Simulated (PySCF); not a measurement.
**Run report: C6H10OSi, NMR shielding calculation**

The run: NMR shielding calculation of C6H10OSi. Method and program: GIAO PBE0/pcSseg-1 NMR shielding, non-relativistic, gas phase (PySCF 2.14.0).

The geometry comes from this level: GFN2-xTB. Figures and captions count atoms from 1; the log counts them from 0 in places.

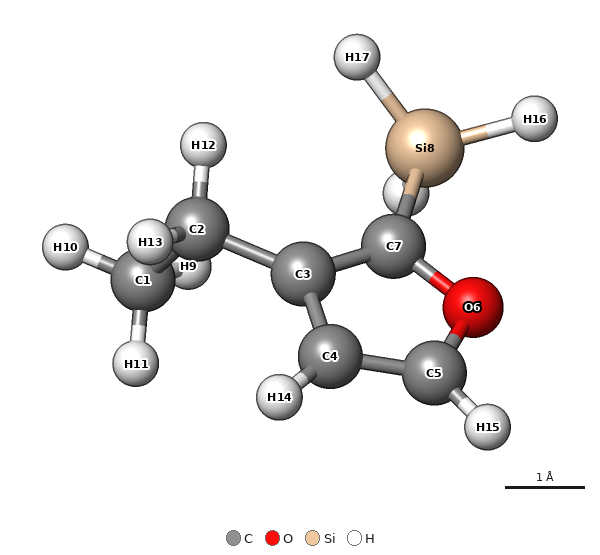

Fig. 1: The structure (ball-and-stick view, seen at a tilt; atoms are numbered from 1 in the order of the input). Bond lengths as drawn: C–C 1.36 to 1.53 Å, C–H 1.07 to 1.09 Å, C–O 1.34 to 1.36 Å, C–Si 1.87 Å and H–Si 1.46 to 1.47 Å.

**Summary**

| quantity | value |
| --- | --- |
| outcome | converged |
| total energy | −598.813672 hartree |
| HOMO | −6.51 eV |
| LUMO | −0.09 eV |
| dipole moment | 1.16 D |
| isotropic shielding, C | 33.7 to 165.8 ppm |
| isotropic shielding, O | 13.6 ppm |
| isotropic shielding, Si | 441.4 ppm |
| isotropic shielding, H | 24.0 to 30.6 ppm |
| hardware | 1 CPU thread, shared host |
| wall time | 24 s |
| peak memory | 0.85 GiB |

**Input file**
```
{"job": {"kind": "nmr", "xc": "PBE0", "basis": "pcSseg-1"}, "charge": 0, "multiplicity": 1}
C     -1.691551    -1.294175     0.669077
C     -1.018374    -0.917619    -0.651811
C     -0.263502     0.361813    -0.523209
C     -0.731690     1.658618    -0.851669
C      0.275321     2.515906    -0.530463
O      1.321984     1.849341    -0.029642
C      1.004095     0.527793    -0.019329
Si     2.283019    -0.649520     0.667960
H     -0.942930    -1.422654     1.447346
H     -2.246938    -2.222915     0.560007
H     -2.381176    -0.512093     0.979302
H     -0.333804    -1.715775    -0.946434
H     -1.779612    -0.810972    -1.427543
H     -1.683346     1.912594    -1.273569
H      0.362271     3.582015    -0.611453
H      3.605530    -0.061872     0.465884
H      2.170189    -1.929313    -0.035379
H      2.041754    -0.864853     2.099269
```

The first line tells a small driver script what to run in PySCF; the rest is the geometry in Å.

Launch command:
```bash
OMP_NUM_THREADS=1 python <driver script> task.json out
```

**What the program printed**
```
coarse grid: 15432 points
cycle   1  E = -598.7057868840  dE =  1.188e+00  |g| = 4.644e-01  |ddm| = 3.912e+00
cycle   2  E = -598.6910315221  dE =  1.476e-02  |g| = 5.564e-01  |ddm| = 9.054e-01
cycle   3  E = -598.7554486329  dE = -6.442e-02  |g| = 7.762e-02  |ddm| = 4.684e-01
cycle   4  E = -598.7563176630  dE = -8.690e-04  |g| = 3.569e-02  |ddm| = 6.987e-02
cycle   5  E = -598.7565640947  dE = -2.464e-04  |g| = 1.198e-02  |ddm| = 3.968e-02
cycle   6  E = -598.7565933394  dE = -2.924e-05  |g| = 5.064e-03  |ddm| = 1.612e-02
cycle   7  E = -598.7565995163  dE = -6.177e-06  |g| = 5.610e-04  |ddm| = 4.582e-03
final grid: 144104 points
cycle   8  E = -598.8136454613  dE = -2.667e-05  |g| = 1.131e-02  |ddm| = 3.501e-02
cycle   9  E = -598.8136054031  dE =  4.006e-05  |g| = 1.833e-02  |ddm| = 2.082e-02
cycle  10  E = -598.8136698860  dE = -6.448e-05  |g| = 2.654e-03  |ddm| = 1.458e-02
cycle  11  E = -598.8136715469  dE = -1.661e-06  |g| = 2.787e-04  |ddm| = 2.550e-03
cycle  12  E = -598.8136715591  dE = -1.224e-08  |g| = 1.411e-04  |ddm| = 3.317e-04
cycle  13  E = -598.8136715640  dE = -4.854e-09  |g| = 2.382e-05  |ddm| = 1.543e-04
cycle  14  E = -598.8136715641  dE = -1.246e-10  |g| = 8.971e-06  |ddm| = 3.445e-05
```

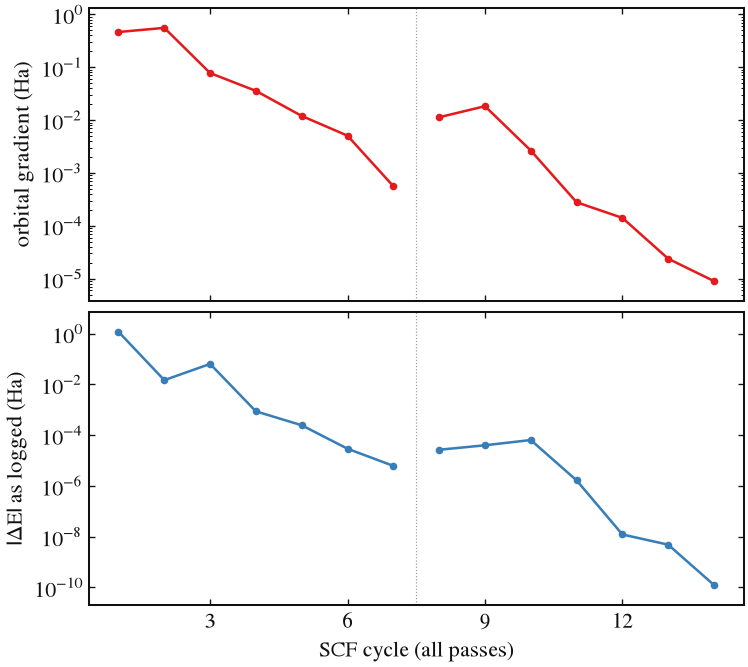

Fig. 2: Convergence of the self-consistent field: orbital gradient and size of the energy change against the SCF cycle. The dotted line marks the change from a coarse to the final integration grid. The first 7 cycles use a coarse grid, the final grid takes over at cycle 8, and the field converges after 14 cycles in all.

```
converged SCF energy = -598.8136715641

GIAO shielding tensors (ppm)
atom      isotropic    diamagn.    paramagn.     s11        s22        s33       span
  0 C      165.796     247.842     -82.046    151.927    160.476    184.985     33.058
  1 C      162.627     244.862     -82.235    152.332    164.029    171.519     19.187
  2 C       37.669     261.380    -223.712    -53.224     19.041    147.188    200.412
  3 C       68.491     252.138    -183.647    -16.992     71.771    150.693    167.685
  4 C       33.698     253.757    -220.059    -43.536     37.164    107.466    151.002
  5 O       13.586     400.276    -386.690   -125.955    -75.154    241.867    367.822
  6 C       38.956     258.154    -219.198    -29.110     40.952    105.027    134.138
  7 Si     441.363     881.286    -439.923    423.762    434.804    465.523     41.761
  8 H       30.647      31.416      -0.769     25.662     30.855     35.424      9.761
  9 H       30.393      28.812       1.580     26.340     26.799     38.038     11.698
 10 H       30.496      30.485       0.010     26.239     29.410     35.839      9.600
 11 H       28.917      31.540      -2.624     24.696     28.245     33.810      9.114
 12 H       29.137      30.631      -1.495     24.233     28.099     35.078     10.845
 13 H       25.121      33.179      -8.058     23.128     25.037     27.199      4.070
 14 H       23.994      30.081      -6.087     21.262     25.037     25.682      4.420
 15 H       27.228      28.723      -1.495     23.372     25.842     32.471      9.099
 16 H       27.261      29.940      -2.679     23.427     26.985     31.371      7.945
 17 H       27.230      29.388      -2.158     23.920     25.390     32.380      8.460
```

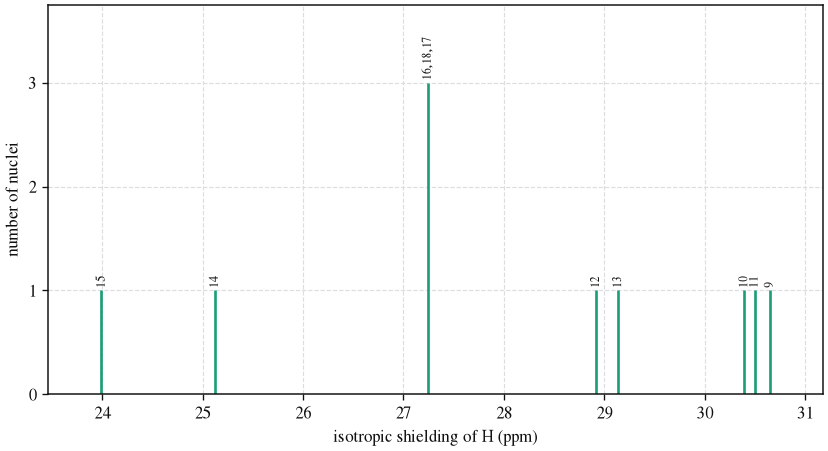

Fig. 3: Isotropic shieldings of the hydrogen nuclei in this fixed geometry, labelled by atom number; shielding grows to the right, so chemical shift grows to the left. The least shielded is H15 (24.0 ppm), the most shielded H9 (30.6 ppm).

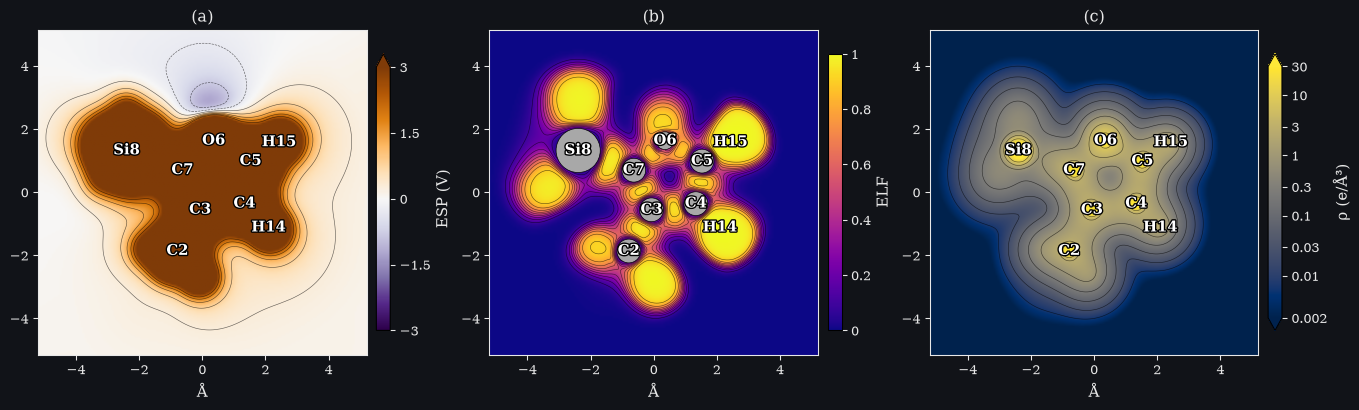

Fig. 4: (a) electrostatic potential; (b) ELF; (c) electron density on the plane of atoms O6, C7 and Si8. Grey discs, where drawn, cover atomic cores. Atoms in the plane: C, O, Si and H. C–Si (1.87 Å): ρ is about 0.95 e/Å³ halfway; the ELF peaks at about 0.95 between the atoms (a shared electron pair).

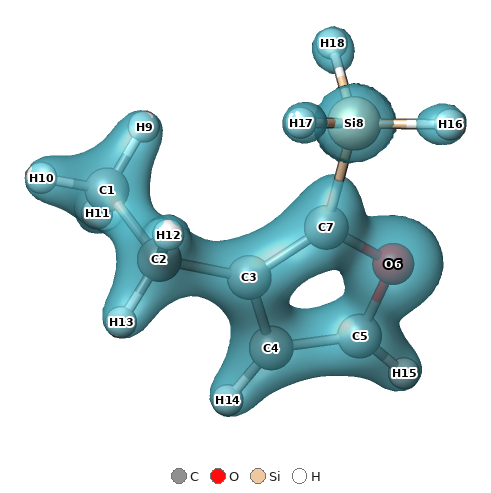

Fig. 5: Isosurface of the total electron density at 1 e/Å³ (cyan), seen at a tilt. At this value the surface falls into five separate pieces. It is pinched off along the C–Si (1.87 Å) contacts. On the grid the lowest density along these lines, outside the cores, is 2 e/Å³ (C–O, 1.34 Å), 2.2 e/Å³ (C–C, 1.36 Å), 0.79 e/Å³ (C–Si, 1.87 Å) and 1.9 e/Å³ (C–H, 1.07 Å).

Hardware: one thread of AMD EPYC 9B45. The machine was shared with other jobs.
